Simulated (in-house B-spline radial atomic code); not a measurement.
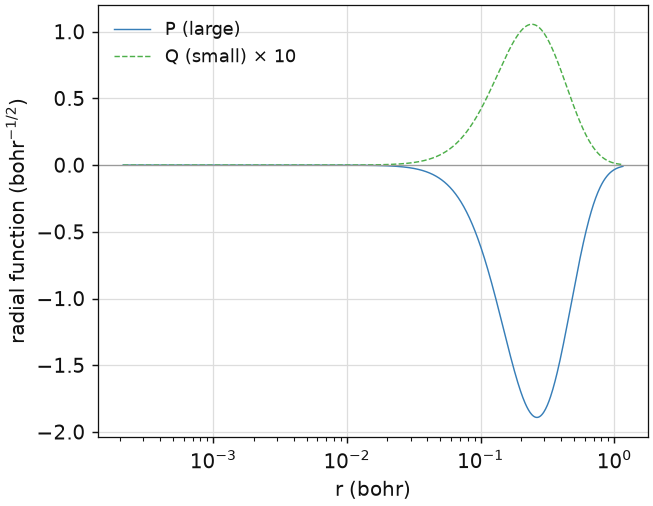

System: the americium ion Am³⁷⁺, configuration [Kr] 4d10 4f12 (open shells shared over both j by 2j + 1). Theory: Dirac-Hartree-Fock, average of configuration, Fermi nucleus, basis-set limit (computed with an in-house B-spline radial code).

```
Z = 95
electrons = 58.0
configuration = [Kr] 4d10 4f12
hamiltonian = dirac
method = hf
spin_polarised = False
nucleus = fermi
rms_radius = 5.9048
mass_number = 243
atomic_mass = 243.061379889
speed_of_light = 137.035999084
```

The plot shows the large and small radial components of one occupied spinor.

### Which spinor (n, l, j) is it?

It is 4f7/2. The spinor has κ = −4: the large component has l = 3 and 0 radial nodes, the small one has l = 4. The small component carries 0.29 % of the norm; ⟨r⟩ = 0.314 bohr and the eigenvalue is −1650 eV. The nodes of P give n − l − 1 and its extent picks the shell; Q has as many nodes as P for κ < 0 and one more for κ > 0.

Time and hardware: a run of the calculation behind this needed 0.77 s of wall time on one thread (processor not recorded).
